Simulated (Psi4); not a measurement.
## Run report: AlH3, excited-state calculation

AlH3, SMILES [AlH3], computed with TDDFT (revPBE)/6-311G(2df,2pd), RKS (Psi4 1.11).

The geometry comes from this level: PBE0-D4/def2-TZVP.

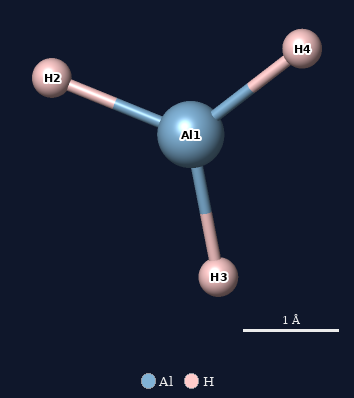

The input geometry (ball-and-stick view, seen at a tilt; atoms are numbered from 1 in the order of the input). Sticks mark near contacts. Bond lengths as drawn: Al–H 1.59 Å.

### Summary

- outcome: converged
- total energy: −244.147644 hartree
- basis functions: 88
- HOMO: −7.28 eV
- LUMO: −2.45 eV
- dipole moment: 0.00 D
- lowest excitation: 4.92 eV
- hardware: 1 thread of Intel Xeon (Sapphire Rapids), 16 GiB of memory available, shared host
- wall time: 13 s
- peak memory: 0.43 GiB

### Remarks

Settings noted for this run: scf_initial_accelerator set to adiis; df_scf_guess set to false; puream set to false.

### The input (input.dat)
```python
memory 1.6 GB

molecule system {
  Al
  H 1 R2
  H 1 R3 2 A3
  H 1 R4 3 A4 2 D4

  R2 = 1.585784
  R3 = 1.585759
  A3 = 120.00306
  R4 = 1.585852
  A4 = 119.9976
  D4 = 179.94931
  symmetry c1
  no_reorient
  no_com
}

set basis 6-311G(2df,2pd)
set scf_type disk_df
set save_jk true
set scf_initial_accelerator adiis
set df_scf_guess false
set puream false

from psi4.driver.procrouting.response.scf_response import tdscf_excitations
energy_value, wavefunction = energy('revpbe', return_wfn=True)
states = tdscf_excitations(wavefunction, states=5, tda=False)
```

Launch command:
```bash
psi4 -i input.dat -o output.dat -n 1
```

### Log
```
Psi4 1.11 release

   => Loading Basis Set <=

    Name: 6-311G(2DF,2PD)
    Role: ORBITAL
    Keyword: BASIS

         ---------------------------------------------------------
                                   SCF
                              RKS Reference
                        1 Threads,   1525 MiB Core
         ---------------------------------------------------------

  ==> Geometry <==

    Molecular point group: c1
    Full point group: C1

    Geometry (in Angstrom), charge = 0, multiplicity = 1:

       Center              X                  Y                   Z               Mass
    ------------   -----------------  -----------------  -----------------  -----------------
         AL           0.000040812641     0.000004425382     0.000002638629    26.981538530000
         H            0.000040812641     0.000004425382     1.585786638629     1.007825032230
         H            0.000040812641     1.373269656328    -0.792950204581     1.007825032230
         H           -0.001174263212    -1.373392558249    -0.792907075554     1.007825032230

  Running in c1 symmetry.

  Rotational constants: A =      4.43438  B =      4.43420  C =      2.21715 [cm^-1]
  Rotational constants: A = 132939.26106  B = 132934.11974  C =  66468.35297 [MHz]
  Nuclear repulsion =   13.592190520681132

  Charge       = 0
  Multiplicity = 1
  Electrons    = 16
  Nalpha       = 8
  Nbeta        = 8

  ==> Algorithm <==

  SCF Algorithm Type is DISK_DF.
  DIIS enabled.
  MOM disabled.
  Fractional occupation disabled.
  Guess Type is SAD.
  Energy threshold   = 1.00e-06
  Density threshold  = 1.00e-06
  Integral threshold = 1.00e-12

  ==> Primary Basis <==

  Basis Set: 6-311G(2DF,2PD)
    Blend: 6-311G(2DF,2PD)
    Number of shells: 32
    Number of basis functions: 88
    Number of Cartesian functions: 88
    Spherical Harmonics?: false
    Max angular momentum: 3

  ==> DFT Potential <==

   => LibXC <=

    Version 7.1.2

   => Composite Functional: REVPBE <=

    revPBE GGA Exchange-Correlation Functional

    Deriv               =              1
    GGA                 =           TRUE
    Meta                =          FALSE

    Exchange Hybrid     =          FALSE
    MP2 Hybrid          =          FALSE

   => Exchange Functionals <=

    1.0000   XC_GGA_X_PBE_R

   => Correlation Functionals <=

    1.0000     XC_GGA_C_PBE

   => LibXC Density Thresholds  <==

    XC_GGA_C_PBE:  1.00E-12
    XC_GGA_X_PBE_R:  1.00E-15

   => Molecular Quadrature <=

    Radial Scheme          =       TREUTLER
    Pruning Scheme         =           NONE
    Nuclear Scheme         =       TREUTLER

    Blocking Scheme        =         OCTREE
    BS radius alpha        =              1
    Pruning alpha          =              1
    Radial Points          =             75
    Spherical Points       =            302
    Total Points           =          88224
    Total Blocks           =            701
    Max Points             =            256
    Max Functions          =             88
    Weights Tolerance      =       1.00E-15

   => Loading Basis Set <=

    Name: (6-311G(2DF,2PD) AUX)
    Role: JKFIT
    Keyword: DF_BASIS_SCF

  ==> Integral Setup <==

  ==> DiskDFJK: Density-Fitted J/K Matrices <==

    J tasked:                  Yes
    K tasked:                   No
    wK tasked:                  No
    Integrals threads:           1
    Memory [MiB]:              945
    Algorithm:                Core
    Integral Cache:           NONE
    Schwarz Cutoff:          1E-12
    Fitting Condition:       1E-10

   => Auxiliary Basis Set <=

  Basis Set: (6-311G(2DF,2PD) AUX)
    Blend: CC-PVTZ-JKFIT
    Number of shells: 67
    Number of basis functions: 250
    Number of Cartesian functions: 250
    Spherical Harmonics?: false
    Max angular momentum: 4

  Cached 100.0% of DFT collocation blocks in 0.195 [GiB].

  Minimum eigenvalue in the overlap matrix is 2.2949412950E-03.
  Reciprocal condition number of the overlap matrix is 3.1486172505E-04.
    Using symmetric orthogonalization.

  ==> Pre-Iterations <==

  SCF Guess: Superposition of Atomic Densities via on-the-fly atomic UHF (no occupation information).

   -------------------------
    Irrep   Nso     Nmo
   -------------------------
     A         88      88
   -------------------------
    Total      88      88
   -------------------------

  ==> Iterations <==

                           Total Energy        Delta E     RMS |[F,P]|

   @DF-RKS iter SAD:  -243.74656281417225   -2.43747e+02   0.00000e+00
   @DF-RKS iter   1:  -244.09683486662945   -3.50272e-01   3.39475e-03 ADIIS/DIIS
   @DF-RKS iter   2:  -244.13546040681541   -3.86255e-02   1.95858e-03 ADIIS/DIIS
   @DF-RKS iter   3:  -244.14753310850520   -1.20727e-02   2.09399e-04 ADIIS/DIIS
   @DF-RKS iter   4:  -244.14763974532556   -1.06637e-04   2.66690e-05 DIIS
   @DF-RKS iter   5:  -244.14764383689445   -4.09157e-06   2.30705e-06 DIIS
   @DF-RKS iter   6:  -244.14764386916582   -3.22714e-08   5.86599e-07 DIIS
  Energy and wave function converged.

  ==> Post-Iterations <==

   Electrons on quadrature grid:
      Ntotal   =   15.9999994510 ; deviation = -5.490e-07

    Orbital Energies [Eh]
    ---------------------

    Doubly Occupied:

       1A    -55.383893     2A     -3.935951     3A     -2.540644
       4A     -2.529101     5A     -2.529101     6A     -0.375770
       7A     -0.267660     8A     -0.267650

    Virtual:

       9A     -0.089941    10A      0.016101    11A      0.025298
      12A      0.025303    13A      0.065071    14A      0.080874
      15A      0.080878    16A      0.084287    17A      0.182974
      18A      0.182977    19A      0.274739    20A      0.274742
      21A      0.296236    22A      0.358852    23A      0.451972
      24A      0.451979    25A      0.462112    26A      0.480993
      27A      0.480998    28A      0.539255    29A      0.542466
      30A      0.628344    31A      0.643136    32A      0.643149
      33A      0.881373    34A      0.881385    35A      0.932191
      36A      0.932207    37A      0.947529    38A      1.016223
      39A      1.016231    40A      1.035359    41A      1.067673
      42A      1.067685    43A      1.078186    44A      1.209026
      45A      1.209038    46A      1.292574    47A      1.292587
      48A      1.299341    49A      1.359740    50A      1.445613
      51A      1.531631    52A      1.531654    53A      1.773919
      54A      2.091185    55A      2.268106    56A      2.268140
      57A      2.929535    58A      3.012552    59A      3.012568
      60A      3.046324    61A      3.046347    62A      3.174860
      63A      3.195754    64A      3.195770    65A      3.198775
      66A      3.254397    67A      3.254429    68A      3.519109
      69A      3.533205    70A      3.705382    71A      3.705458
      72A      3.892511    73A      3.943519    74A      3.943562
      75A      3.984708    76A      3.984732    77A      4.116973
      78A      4.170342    79A      4.197736    80A      4.197749
      81A      4.641414    82A      4.695749    83A      4.695803
      84A      6.279608    85A      8.507357    86A      8.789594
      87A      8.789627    88A    122.115390

    Final Occupation by Irrep:
              A
    DOCC [     8 ]
    NA   [     8 ]
    NB   [     8 ]

  @DF-RKS Final Energy:  -244.14764386916582

   => Energetics <=

    Nuclear Repulsion Energy =             13.5921905206811324
    One-Electron Energy =                -365.7538120885027411
    Two-Electron Energy =                 127.6901674303142897
    DFT Exchange-Correlation Energy =     -19.6761897316584857
    Empirical Dispersion Energy =           0.0000000000000000
    VV10 Nonlocal Energy =                  0.0000000000000000
    Total Energy =                       -244.1476438691658188

Computation Completed

Properties will be evaluated at   0.000000,   0.000000,   0.000000 [a0]

Properties computed using the SCF density matrix

 Multipole Moments:

 ------------------------------------------------------------------------------------
     Multipole            Electronic (a.u.)      Nuclear  (a.u.)        Total (a.u.)
 ------------------------------------------------------------------------------------

 L = 1.  Multiply by 2.5417464519 to convert [e a0] to [Debye]
 Dipole X            :          0.0017669           -0.0010622            0.0007048
 Dipole Y            :          0.0002092           -0.0001152            0.0000940
 Dipole Z            :          0.0001195           -0.0000687            0.0000509
 Magnitude           :                                                    0.0007128

 ------------------------------------------------------------------------------------

	total time  =          2 seconds =       0.03 minutes

******************************************************************************************
**********                               WARNING                                **********
**********       The names of excited state variables changed between 1.5       **********
**********     and 1.6. For a quick solution, remove the symmetry specifier     **********
**********   from the variable name. For full details, see 'Notes on Psivars'   **********
**********                        in the documentation.                         **********
******************************************************************************************

         ---------------------------------------------------------
                         TDSCF excitation energies
         ---------------------------------------------------------

  ==> Options <==

     Residual threshold  : 1.0000e-04
     Initial guess       : denominators
     Reference           : RHF
     Solver type         : RPA (Hamiltonian)

  ==> Requested Excitations <==

      5 singlet states with A symmetry

  ==> Seeking the lowest 5 singlet states with A symmetry

                        Generalized Hamiltonian Solver

  ==> Options <==

    Max number of iterations        = 60
    Eigenvector tolerance           = 1.0000e-04
    Max number of expansion vectors = 1000

  => Iterations <=
                              Max[D[value]]     Max[|R|]   # vectors
  HamiltonianSolver iter   1:   2.95727e-01  7.46016e-02     20
  HamiltonianSolver iter   2:   2.19398e-03  2.92627e-02     25
  HamiltonianSolver iter   3:   1.17110e-04  1.22051e-02     35
  HamiltonianSolver iter   4:   1.47896e-05  2.89879e-03     45
  HamiltonianSolver iter   5:   9.94049e-07  8.57477e-04     55
  HamiltonianSolver iter   6:   5.60448e-08  2.37330e-04     61
  HamiltonianSolver iter   7:   4.16513e-09  7.82287e-05     65      Converged

******************************************************************************************
**********                               WARNING                                **********
**********  Length-gauge rotatory strengths are **NOT** gauge-origin invariant  **********
******************************************************************************************

                                    Excitation Energy         Total Energy        Oscillator Strength             Rotatory Strength
     #   Sym: GS->ES (Trans)        au              eV              au          au (length)    au (velocity)    au (length)    au (velocity)
    ---- -------------------- --------------- --------------- --------------- --------------- --------------- --------------- ---------------
     1        A->A (1 A)       0.18068         4.91650        -243.96697       0.0000          0.0000          0.0000          0.0000
     2        A->A (1 A)       0.18069         4.91678        -243.96696       0.0000          0.0000         -0.0000         -0.0000
     3        A->A (1 A)       0.29339         7.98346        -243.85426       0.0022          0.0030         -0.0000         -0.0000
     4        A->A (1 A)       0.29339         7.98365        -243.85425       0.0021          0.0029          0.0000          0.0000
     5        A->A (1 A)       0.29393         7.99829        -243.85371       0.0000          0.0000          0.0000          0.0000

Contributing excitations and de-excitations
Only contributions with abs(coeff) > 1.00e-01 will be printed:

Excited State    1 (1 A):   0.18068 au   252.18 nm f = 0.0000
  Sums of squares: Xssq =  1.000427e+00; Yssq =  4.265448e-04; Xssq - Yssq =  1.000000e+00
      8a  ->   9a    -0.999527 (99.905%)

Excited State    2 (1 A):   0.18069 au   252.17 nm f = 0.0000
  Sums of squares: Xssq =  1.000427e+00; Yssq =  4.265719e-04; Xssq - Yssq =  1.000000e+00
      7a  ->   9a     0.999527 (99.905%)

Excited State    3 (1 A):   0.29339 au   155.30 nm f = 0.0022
  Sums of squares: Xssq =  1.000702e+00; Yssq =  7.024839e-04; Xssq - Yssq =  1.000000e+00
      7a  ->  11a     0.119418 ( 1.426%)
      7a  ->  12a     0.484652 (23.489%)
      8a  ->  10a     0.694877 (48.285%)
      8a  ->  11a    -0.485602 (23.581%)
      8a  ->  12a     0.120134 ( 1.443%)

Excited State    4 (1 A):   0.29339 au   155.30 nm f = 0.0021
  Sums of squares: Xssq =  1.000702e+00; Yssq =  7.022404e-04; Xssq - Yssq =  1.000000e+00
      7a  ->  10a    -0.694666 (48.256%)
      7a  ->  11a    -0.482663 (23.296%)
      7a  ->  12a     0.119504 ( 1.428%)
      8a  ->  11a    -0.120316 ( 1.448%)
      8a  ->  12a    -0.487845 (23.799%)

Excited State    5 (1 A):   0.29393 au   155.01 nm f = 0.0000
  Sums of squares: Xssq =  1.000113e+00; Yssq =  1.131307e-04; Xssq - Yssq =  1.000000e+00
      7a  ->  11a    -0.703476 (49.488%)
      8a  ->  12a     0.699779 (48.969%)

******************************************************************************************
**********                               WARNING                                **********
**********       The names of excited state variables changed between 1.5       **********
**********     and 1.6. For a quick solution, remove the symmetry specifier     **********
**********   from the variable name. For full details, see 'Notes on Psivars'   **********
**********                        in the documentation.                         **********
******************************************************************************************

    Psi4 run time: 0:00:11.98
```

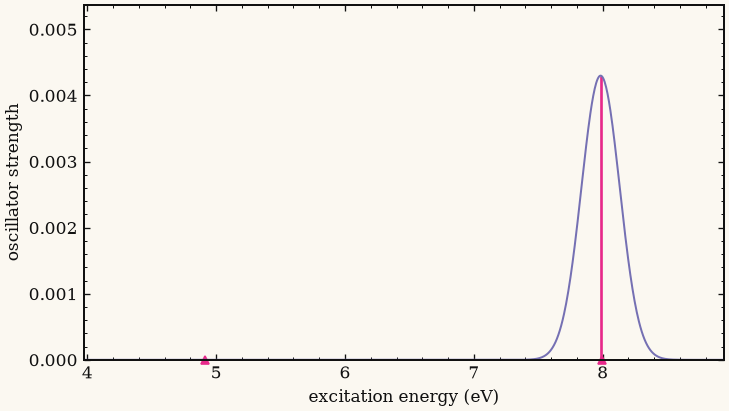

Computed excitations as sticks (degenerate states added up, dark ones marked on the axis), with a Gaussian envelope of 0.35 eV full width at half maximum, scaled to the tallest. Of the 5 states the lowest lies at 4.92 eV (f = 0.000); the strongest line is at 7.98 eV, or 155 nm (f = 0.004, summed over 2 states that lie within 0.004 eV).

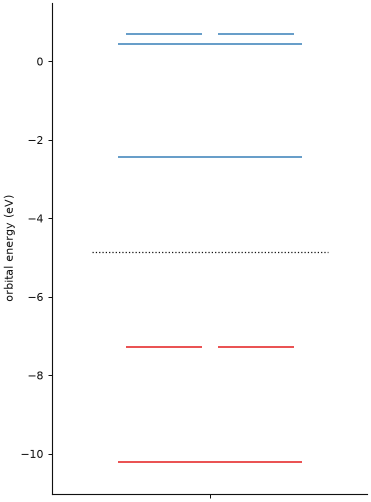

Orbital energies near the frontier; the dotted line parts filled from empty levels, and levels within 0.02 eV of each other stand side by side. Highest filled −7.28 eV, lowest empty −2.45 eV, 4.83 eV apart.
